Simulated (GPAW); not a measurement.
# Ir₂P: crystal density minus free atoms

Ir₂P (space group Fm3̄m, No. 225), a = 5.588 Å. Plotted is the PBE density from GPAW (a 450 eV cutoff and 7 × 7 × 7 k-points) minus the superposed densities of free spherical atoms, in a plane that holds the shortest Ir–P distance. The cell and the atoms were relaxed with PBE first. Red marks more electrons than in the free atoms, blue fewer; grey discs hide the 0.65 Å about each nucleus in or near the plane.

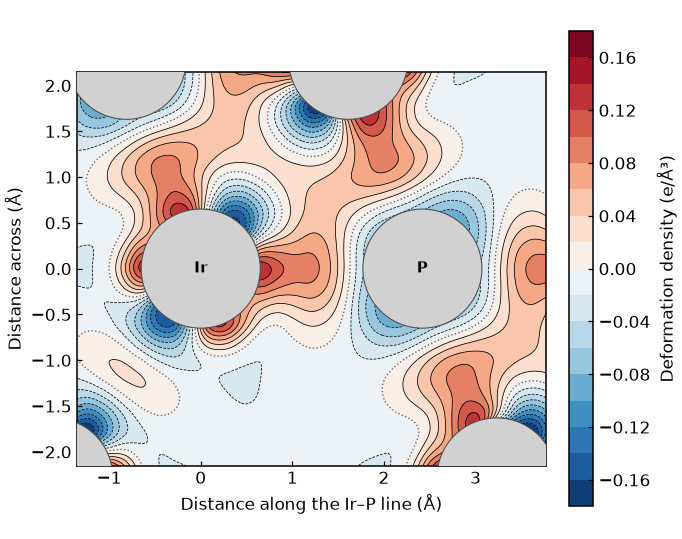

Ir and P are 2.42 Å apart. Halfway between them the deformation density is 0.095 e/Å³.

Unless a measurement is named, the values are calculated.

The run (GPAW, SCF and density, PBE, PIr2, 3 atoms, k-mesh 7×7×7, cutoff 450 eV) took 22 s on 1 thread of Intel Xeon at 2.80GHz (Skylake/Cascade Lake), shared host.
